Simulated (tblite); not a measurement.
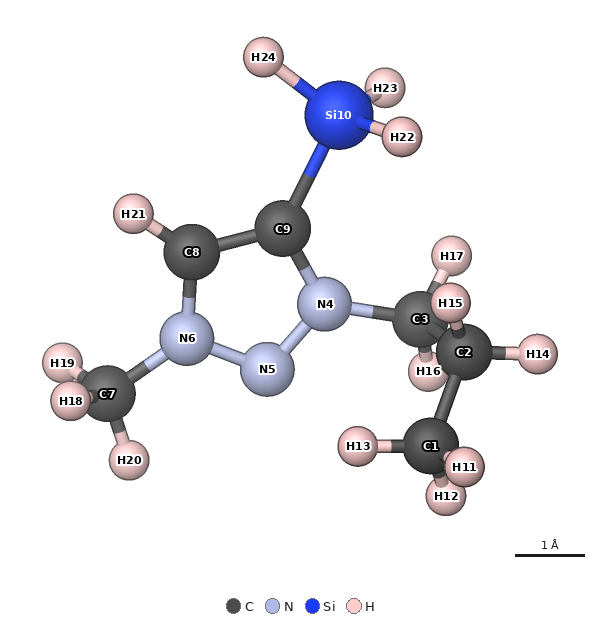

*The structure as given in the input (ball-and-stick view, seen at a tilt; atoms are numbered from 1 in the order of the input).*

Bond lengths as drawn: C–C 1.38 to 1.53 Å, C–H 1.07 to 1.09 Å, C–N 1.35 to 1.44 Å, C–Si 1.92 Å, H–Si 1.45 to 1.46 Å and N–N 1.30 Å.

Frequency calculation, with input and output: C6H14N3Si (charge +1)

System: C6H14N3Si, charge +1, SMILES CCC[n+]1nn(C)cc1[SiH3].
Method: GFN2-xTB harmonic vibrations, gas phase (tblite 0.8.0).

### Input
```
{"job": {"kind": "ir", "xc": "GFN2-xTB", "basis": "xTB"}, "charge": 1, "multiplicity": 1}
C      2.494583    -1.136025     0.087132
C      2.283058     0.366907    -0.029685
C      1.209202     0.724408    -1.065268
N     -0.088281     0.271448    -0.643696
N     -0.514312    -0.901113    -1.007654
N     -1.674682    -1.070254    -0.449126
C     -2.430118    -2.269104    -0.662643
C     -2.006035     0.007351     0.289241
C     -0.964557     0.904073     0.171091
Si    -0.783690     2.663522     0.905959
H      3.275185    -1.343070     0.812940
H      2.798939    -1.555676    -0.867731
H      1.589588    -1.644493     0.412864
H      3.212345     0.841293    -0.344435
H      2.005396     0.783710     0.939910
H      1.431959     0.227308    -2.011483
H      1.165145     1.804373    -1.213255
H     -2.643022    -2.756555     0.288947
H     -3.373036    -2.037615    -1.159258
H     -1.842372    -2.933936    -1.292110
H     -2.922782     0.078428     0.835541
H      0.420522     2.610731     1.727880
H     -0.639025     3.521658    -0.266641
H     -2.015742     2.862395     1.652544
```

The first line tells a small driver script what to run in tblite; the rest is the geometry in Å.

Launched with:
```bash
OMP_NUM_THREADS=1 python <driver script> task.json out
```

### Log
```
mode    cm-1     km/mol
  1      23.6      0.13
  2      69.0      0.44
  3      73.9      0.31
  4      78.7      0.64
  5     121.1      2.17
  6     136.4      0.05
  7     157.7      0.72
  8     215.9      1.29
  9     239.5      0.85
 10     275.7      1.78
 11     334.8      0.07
 12     398.0     16.90
 13     423.9     14.88
 14     444.8      0.69
 15     540.9     54.09
 16     549.2     60.13
 17     642.9      6.99
 18     651.5     13.42
 19     695.7     18.17
 20     742.4    136.43
 21     745.3    145.48
 22     751.4      0.53
 23     778.9    364.27
 24     820.0     10.22
 25     836.8     15.03
 26     899.0      1.44
 27     930.1      3.92
 28    1037.4      0.83
 29    1061.8      4.76
 30    1075.0      2.17
 31    1086.5     34.50
 32    1090.9      1.73
 33    1105.8      8.06
 34    1111.6     10.31
 35    1135.7      3.34
 36    1194.9     16.81
 37    1241.9      0.87
 38    1303.7      6.08
 39    1324.6     10.05
 40    1342.6     56.70
 41    1388.4      0.95
 42    1391.1     38.48
 43    1406.6      4.69
 44    1415.8     12.53
 45    1423.2      6.50
 46    1425.2     13.77
 47    1426.1     15.73
 48    1437.5     17.46
 49    1470.5      2.36
 50    1490.2      3.87
 51    1496.5     10.31
 52    1500.0     24.64
 53    2309.0    138.68
 54    2321.6    209.05
 55    2365.0    205.09
 56    2991.7     13.43
 57    2996.9      4.36
 58    3005.4      9.40
 59    3015.3      1.03
 60    3015.4      1.92
 61    3025.6      0.09
 62    3036.6     40.28
 63    3057.6     17.77
 64    3061.2      1.71
 65    3068.0      6.94
 66    3205.2      5.77
```

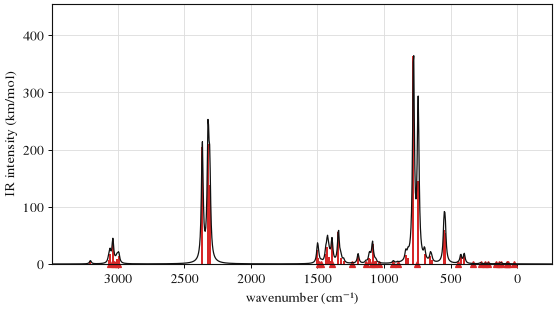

*Harmonic infrared spectrum, unscaled: sticks (degenerate modes added up, dark ones marked on the axis) with a Lorentzian envelope of 16 cm⁻¹ full width, scaled to the tallest stick.*

66 modes from 24 to 3205 cm⁻¹, none imaginary. The strongest line is at 779 cm⁻¹ (364 km/mol).

### Summary

```tsv
quantity	value
outcome	converged
total energy	−818.8382 eV
zero-point energy	122.1350 kcal/mol
hardware	1 CPU thread, shared host
wall time	2.1 s
peak memory	0.18 GiB
```

Hardware: one thread of Arm Neoverse N1. The machine was shared with other jobs.
